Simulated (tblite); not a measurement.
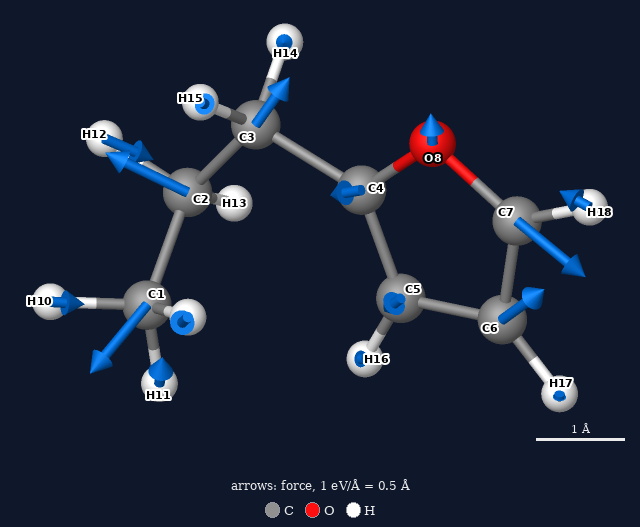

Starting geometry of C₇H₁₀O with the computed forces as blue arrows. Style: ball-and-stick. Shown at a tilt.

Level of theory: GFN2-xTB geometry optimisation, gas phase in tblite 0.8.0. 

**What follows when this structure is relaxed?**

It isn't relaxed: the largest force vector, on a C atom, is 2.16 eV/Å. The final displacements have little in common with the starting forces (cosine between the two patterns 0.08). After 153 geometry steps the energy has fallen by 0.558 eV. An H atom moves most after the best rigid fit: 1.92 Å. By element the largest moves are H 1.92 Å, C 0.99 Å, O 0.95 Å. Some distances before and after: C–H 1.138 → 1.092 Å, C–C 1.501 → 1.535 Å, C–C 1.383 → 1.417 Å, C–H 1.117 → 1.088 Å. Bond angles that change, for instance: C–C–H 124.8° → 132.2°, O–C–H 123.8° → 117.3°, C–C–H 114.9° → 109.5°. Among other motions, torsion angles change about C–C by about 70°, C–C by about 55°.

Cost: the GFN2-xTB geometry optimisation behind this (18 atoms in its input) took 1.1 s of wall time on one thread of Intel Xeon Platinum 8488C, with a peak memory of 0.18 GiB. The host was shared with other jobs.
